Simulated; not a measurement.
CH8OSi: several calculations on one system

## 1. Relaxation

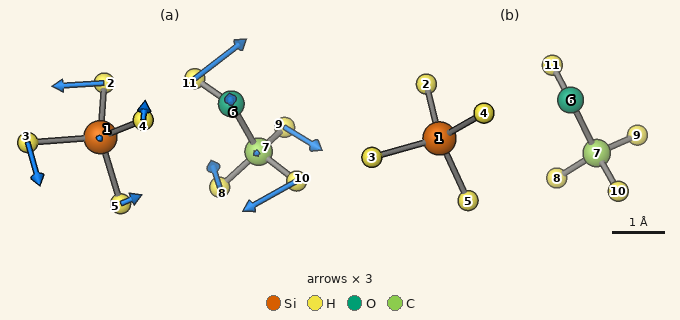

The structure of CH$_{8}$OSi before (left) and after (right) a relaxation, at one scale. The blue arrows give the displacements, 3 times their true length.

A ball-and-stick model, seen at a tilt.

The run was meant to prepare an end point of a later path (reaction) calculation, from a guessed geometry; whether the relaxed structure still is that end point isn't judged here.

The calculation used RKS PBE0-D4/6-31G*. Set-up: no spin polarisation; force threshold 0.03 eV/Å; at most 50 steps.

### Summarise the run.

After 9 accepted moves (11 points after the start) the energy has fallen by 7.81 kJ/mol. The largest force component goes from 0.73 to 0.017 eV/Å. The line search rejected the trial steps at points 2, 6 of the run, counted from 0. The forces were under the threshold at step 7 (counted from 0), but the run went on from there. H11 moves most after the best rigid fit: 0.48 Å. Largest moves by element: H 0.48 Å, O 0.12 Å, C 0.05 Å, Si 0.04 Å. Near-neighbour distances that change, for instance: O6–H11 0.984 → 0.966 Å, Si1–H2 1.473 → 1.490 Å. Cost: 50 s on 1 thread of Arm Neoverse N1, with other jobs on the host, peak memory 0.14 GiB.

## 2. Relaxation

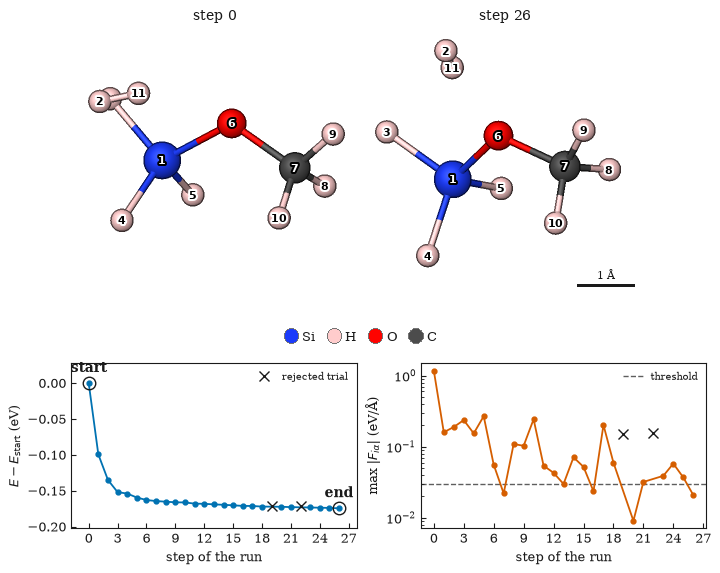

First and last geometry of a relaxation of CH8OSi, with the history of the run. A ball-and-stick model, seen from a free direction.

The run was meant to prepare an end point of a later path (reaction) calculation, from a guessed geometry; whether the relaxed structure still is that end point isn't judged here.

Theory: RKS PBE0-D4/6-31G*.

Input
```yaml
crystal:
  periodic: [false, false, false]
  atoms:
    - { symbol: Si, position_ang: [-0.336884, -0.314849, -0.348469] }
    - { symbol: H, position_ang: [-0.155841, 0.962345, 1.988634] }
    - { symbol: H, position_ang: [0.935586, -0.637741, 0.33636] }
    - { symbol: H, position_ang: [-0.449366, 1.153994, -0.579358] }
    - { symbol: H, position_ang: [-0.372447, -0.985614, -1.684683] }
    - { symbol: O, position_ang: [-1.580639, -0.882065, 0.611849] }
    - { symbol: C, position_ang: [-2.899667, -0.874286, 0.110468] }
    - { symbol: H, position_ang: [-3.003013, -1.509149, -0.780458] }
    - { symbol: H, position_ang: [-3.560591, -1.26797, 0.887776] }
    - { symbol: H, position_ang: [-3.231141, 0.142332, -0.145492] }
    - { symbol: H, position_ang: [-0.712597, 0.533602, 2.079973] }
basis:
  gaussian: { orbitals: "6-31G*" }
hamiltonian:
  xc: pbe0
  dispersion: d4
relax:
  f_tol: 0.03
  max_steps: 50
```

Run as
```bash
dft run input.yaml --threads 1 --pin off --max-ram 2048MiB --backend cpu --events-out ev --progress --plain --runs-dir out
```

Question: Did the run converge, and what did it change?

Answer: It converged. The atom that moves furthest after the best rigid fit is H2 (1.83 Å). Largest moves by element: H 1.83 Å, Si 0.57 Å, O 0.49 Å, C 0.36 Å. Near-neighbour distances that change, for instance: H2–H11 0.709 → 0.745 Å, Si1–O6 1.671 → 1.660 Å. The energy falls by 0.174 eV in 24 accepted moves (26 points after the start). Largest force component: 1.2 eV/Å at the start, 0.021 eV/Å at the end. The line search rejected the trial steps at points 19, 22 of the run, counted from 0. The forces were under the threshold at step 7 (counted from 0), but the run went on from there.

```tsv
step	E − E(0), eV	largest force component, eV/Å	note
0	0.0000	1.1806	
1	-0.0993	0.1602	
2	-0.1349	0.1896	
3	-0.1518	0.2373	
4	-0.1538	0.1543	
5	-0.1594	0.2692	
6	-0.1628	0.0561	
7	-0.1643	0.0221	
8	-0.1652	0.1094	
9	-0.1660	0.1032	
10	-0.1662	0.2439	
11	-0.1679	0.0542	
12	-0.1681	0.0430	
13	-0.1689	0.0300	
14	-0.1695	0.0711	
15	-0.1702	0.0522	
16	-0.1710	0.0236	
17	-0.1711	0.2026	
18	-0.1720	0.0598	
19	-0.1712	0.1533	rejected
20	-0.1722	0.0091	
21	-0.1727	0.0320	
22	-0.1717	0.1580	rejected
23	-0.1732	0.0391	
24	-0.1735	0.0580	
25	-0.1738	0.0370	
26	-0.1744	0.0210
```

Limits of the set-up: the start holds two separate molecules, 2.2 Å apart at their closest, whose relative position is a soft coordinate.

## 3. Path

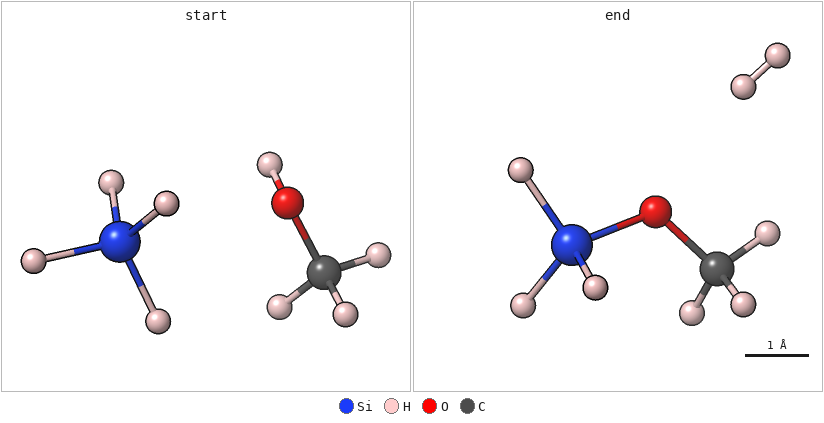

The two relaxed end points of a path for CH8OSi, made up at the start of SiH4 and CH4O. The picture is a ball-and-stick view, seen at a tilt.

Method: RKS PBE0-D4/6-31G* in the program.

Set-up: 9 movable images; climbing image; force threshold 0.05 eV/Å; iteration limit 60.

Start:
```xyz
11

Si    0.4465    0.0691   -0.1160
H     0.3994   -0.2389    1.3406
H     1.8751   -0.0431   -0.5401
H    -0.0097    1.4540   -0.3907
H    -0.3306   -0.9347   -0.8908
O    -2.3629    0.2073    0.7954
C    -3.1395   -0.8452    0.2641
H    -2.6096   -1.8090    0.2772
H    -4.0986   -0.9600    0.7902
H    -3.3486   -0.5874   -0.7771
H    -2.1881    0.0083    1.7238
```

End:
```xyz
11

Si   -0.1552   -0.1734   -0.8046
H    -1.6021    0.2978    3.4389
H     1.1811   -0.1077   -0.1639
H    -0.5070    1.1518   -1.4001
H    -0.1467   -1.1834   -1.9066
O    -1.2280   -0.5995    0.3879
C    -2.5987   -0.7568    0.0924
H    -2.7663   -1.5782   -0.6185
H    -3.1210   -0.9917    1.0240
H    -3.0342    0.1626   -0.3260
H    -1.3885    0.0992    2.7531
```

What barrier does the band find between them, and by what path?

Forward barrier 155.4 kJ/mol, backward barrier 205.3 kJ/mol, with image 4 at the top; the reaction energy is −50.0 kJ/mol. Breaking: O6–H11 (0.97 → 1.14 at the top → 2.47 Å), Si1–H2 (1.49 → 1.80 at the top → 4.51 Å). Forming: H2–H11 (2.63 → 1.14 at the top → 0.75 Å), Si1–O6 (2.96 → 1.86 at the top → 1.66 Å). The band converged in 25 iterations, with a climbing image at the top.

Energies of the converged images:

```tsv
image	path (Å)	E (kJ/mol)
0	0.00	0.0
1	1.07	-0.2
2	2.14	4.5
3	3.21	56.0
4	4.28	155.4
5	5.27	-17.1
6	6.25	-48.2
7	7.24	-49.3
8	8.23	-49.7
9	9.21	-50.0
10	10.20	-50.0
```

The geometry at the top of the path:

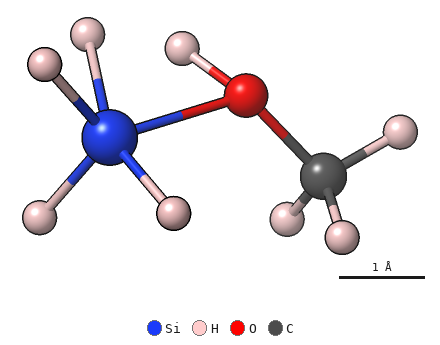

Limits of the set-up: the start holds two separate molecules, 2.6 Å apart at their closest, whose relative position is a soft coordinate.

The run took 15 min on 1 thread of Arm Neoverse N1 (shared host), peak memory 0.13 GiB.
